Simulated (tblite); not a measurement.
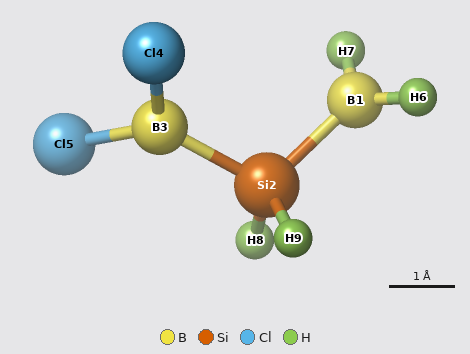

*The structure (ball-and-stick view, seen at a tilt; atoms are numbered from 1 in the order of the input).*

Bond lengths as drawn: B–Cl 1.84 Å, B–H 1.18 Å, B–Si 1.94 Å and H–Si 1.47 Å.

Property calculation, with input and output: B2SiH4Cl2 (charge −1)

The run: property calculation of B2SiH4Cl2, charge −1, multiplicity 2. Method and program: GFN1-xTB, R-SCC (tblite 0.8.0).

The geometry is that of the parent species in another charge or spin state.

**Input (script.py)**
```python
# GFN1-xTB solvation energies
import json
import numpy as np
from tblite.interface import Calculator
from rdkit import Chem
from rdkit.Chem import AllChem

rdmol = Chem.AddHs(Chem.MolFromSmiles('B[SiH2]B(Cl)Cl'))
AllChem.EmbedMolecule(rdmol, randomSeed=7060)
AllChem.UFFOptimizeMolecule(rdmol, maxIters=200)
symbols = [a.GetSymbol() for a in rdmol.GetAtoms()]
numbers = np.array([a.GetAtomicNum() for a in rdmol.GetAtoms()])
positions = rdmol.GetConformer().GetPositions() / 0.529177210903

def energy(solvent=None):
    calculator = Calculator("GFN1-xTB", numbers, positions, charge=-1, uhf=1)
    calculator.set("verbosity", 0)
    if solvent:
        calculator.add("alpb-solvation", solvent)
    return calculator.singlepoint()

sp = energy()
solvents = ["dioxane", "thf", "acetone", "cs2", "dmf", "aniline"]
runs = [energy(s) for s in solvents]
print(f"gas phase: E = {sp.get('energy'):.8f} Eh, dipole {np.linalg.norm(sp.get('dipole')) * 2.541746:.3f} D")
print("solvent          dG(solv)/eV   dipole/D")
for s, x in zip(solvents, runs):
    print(f"{s:<14} {(x.get('energy') - sp.get('energy')) * 27.211386:12.4f} {np.linalg.norm(x.get('dipole')) * 2.541746:12.3f}")
out = {k: np.asarray(sp.get(k)).tolist() for k in ("energy", "gradient", "charges", "dipole", "orbital-energies", "orbital-occupations")}
out.update(symbols=symbols, positions=(positions * 0.529177210903).tolist(), state_energies=[float(x.get("energy")) for x in runs], state_dipoles=[float(np.linalg.norm(x.get("dipole"))) for x in runs])
json.dump(out, open("results.json", "w"))
```

Machine: 1 thread of Arm Neoverse V2, 24 GiB of memory available, shared host.

Command:
```bash
python script.py
```

**What the program printed**
```
gas phase: E = -15.57422690 Eh, dipole 2.346 D
solvent          dG(solv)/eV   dipole/D
dioxane             -1.4547        2.290
thf                 -1.7231        2.391
acetone             -1.6549        2.331
cs2                 -1.4890        2.374
dmf                 -1.8329        2.322
aniline             -1.8359        2.363
```

**Results in brief**

```csv
quantity,value
outcome,converged
total energy,−15.574227 hartree
basis functions,43
largest force,1.120 eV/Å
peak memory,0.11 GiB
```

Cost: the tblite run behind this (9 atoms in its input) took 0.26 s of wall time on one thread of Arm Neoverse V2. The machine was shared with other jobs.
